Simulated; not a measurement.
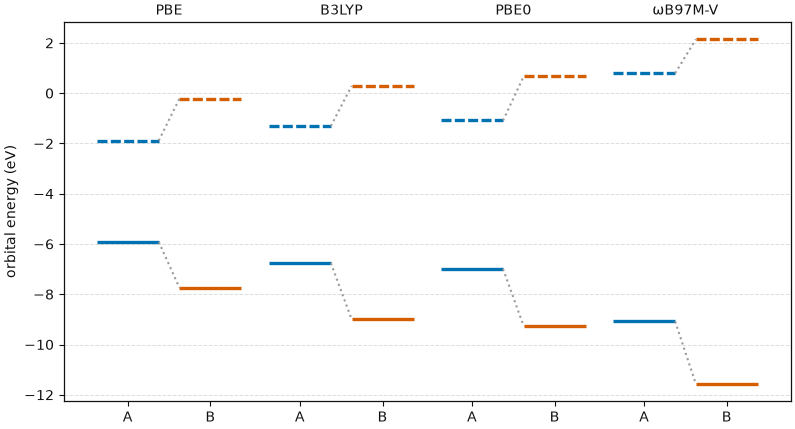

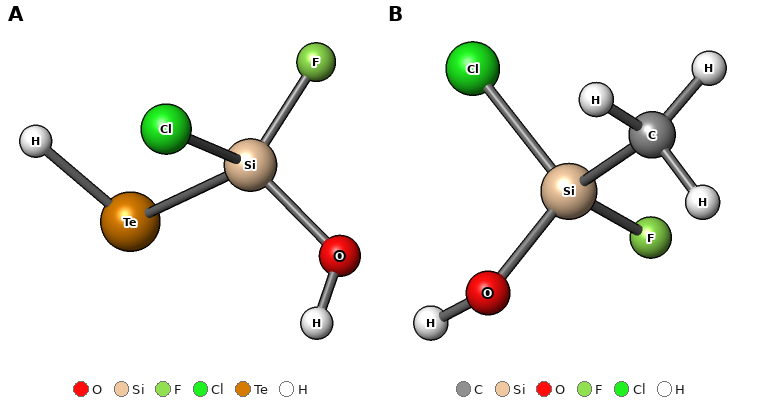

One change: A, SiH₂TeOClF (SMILES O[Si@](F)(Cl)[TeH]), becomes B, CH₄ClFOSi (SMILES C[Si@](O)(F)Cl). TeH on Si is replaced by CH₃. HOMO (solid) and LUMO (dashed) computed in def2-TZVPP at PBE0-D4/def2-TZVP geometries, both minima by their frequencies, gas phase. Empty levels above zero depend strongly on the basis.

> What does the change do to HOMO and LUMO?

PBE: the HOMO falls by 1.82 eV, the LUMO rises by 1.67 eV, and the separation goes from 4.04 to 7.52 eV. B3LYP: the HOMO falls by 2.23 eV, the LUMO rises by 1.60 eV, and the separation goes from 5.46 to 9.28 eV. PBE0: the HOMO falls by 2.28 eV, the LUMO rises by 1.76 eV, and the separation goes from 5.91 to 9.95 eV. ωB97M-V: the HOMO falls by 2.49 eV, the LUMO rises by 1.35 eV, and the separation goes from 9.88 to 13.71 eV.

> Do the functionals agree on the effect?

They agree on the direction for both levels; the HOMO shift lies between −2.49 and −1.82 eV and the LUMO shift between 1.35 and 1.76 eV, while the separations themselves differ by up to 6.2 eV between functionals.

Caveats: core potentials past krypton; spin-orbit coupling is left out, and with Te it can shift these values.
